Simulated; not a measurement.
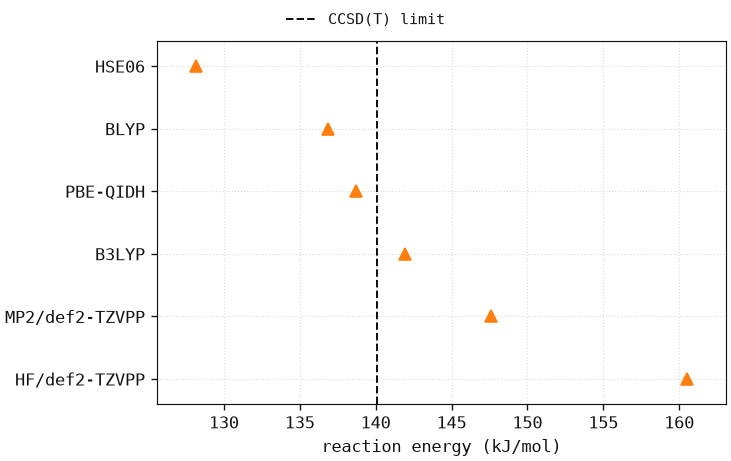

Electronic reaction energy of CH₆B₂O₂ (BOC(B)O) + BSiH₄F (B[SiH2]F) → B₂SiH₅F (B[SiH](B)F) + CH₅BO₂ (BC(O)O) (SMILES in brackets) at several levels (functionals in def2-TZVPP unless a basis is named), isolated molecules at PBE0-D4 triple-zeta geometries, minima by their frequencies, no zero-point or thermal terms. The line is frozen-core CCSD(T) at the basis limit (MP2 extrapolated from triple and quadruple zeta, plus CCSD(T) less MP2 in a smaller set). PBE-QIDH holds a correlation term that converges slowly with the basis, so part of the distance to the limit is basis error. No dispersion term is added to PBE-QIDH. The distance of MP2/def2-TZVPP to the limit includes basis error.

Q: What do zero-point energy and temperature add?

A: Zero-point change 3.6 kJ/mol; at 298.15 K and 1 bar the CCSD(T) limit plus thermal terms gives an enthalpy of reaction of 143.7 and a free energy of 144.6 kJ/mol (harmonic PBE0-D4 modes, ideal gas).

Q: What range do the values span, the line included?

A: From 128.2 kJ/mol (HSE06) to 160.5 kJ/mol (HF/def2-TZVPP).

Known limits of this run: one conformer of each flexible molecule.
